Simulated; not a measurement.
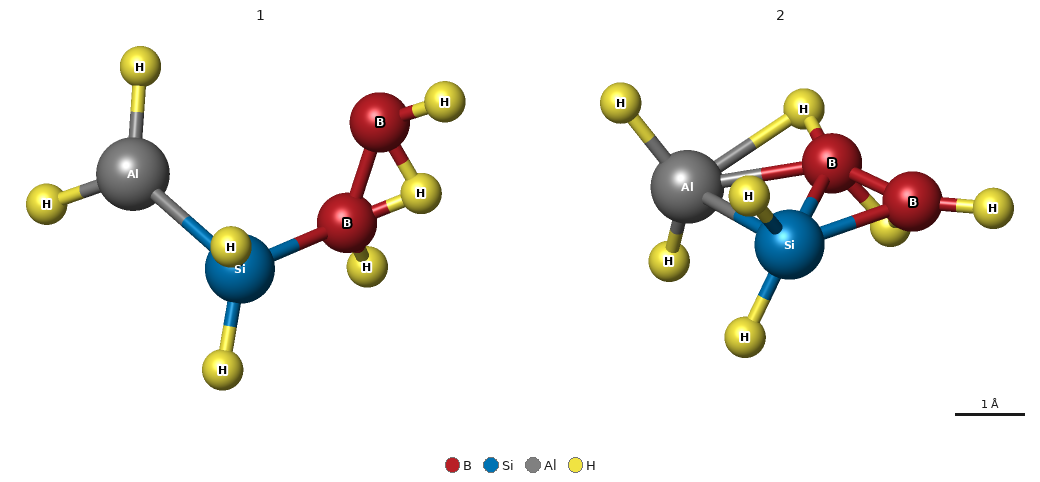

Two geometries of AlB₂SiH₇, drawn at one scale. One is the start of a relaxation, the other its converged end. A ball-and-stick model, seen at a tilt.

Level of theory: RKS revPBE-D4/def2-SVP. Settings: no spin polarisation; force threshold 0.02 eV/Å; at most 50 steps.

**Which geometry has the lower energy?**

Structure 2 is the relaxed one. The run was meant to prepare an end point of a later path (hydrogen shift) calculation, from a guessed geometry; whether the relaxed structure still is that end point isn't judged here. The atom that moves furthest after the best rigid fit is an H atom (2.59 Å). By element the largest moves are H 2.59 Å, B 1.23 Å, Si 0.74 Å, Al 0.59 Å. Among the contacts that change: Al–H 3.716 → 2.077 Å, Al–B 3.204 → 2.177 Å, B–Si 2.991 → 2.005 Å, B–H 1.222 → 1.434 Å. Bond angles that change, for instance: B–B–Si 114.4° → 65.5°, Si–B–H 141.5° → 93.1°, B–Si–Al 92.8° → 53.4°. The energy falls by 2.503 eV in 27 geometry steps. The largest force component goes from 2.9 to 0.015 eV/Å.

Cost: the revPBE-D4/def2-SVP relaxation behind this (11 atoms in its input) needed 26 s (wall time) on 2 threads of Intel Xeon 6975P-C (Granite Rapids), with a peak memory of 0.17 GiB. The host was shared, so the time is rough. The program was a development build.
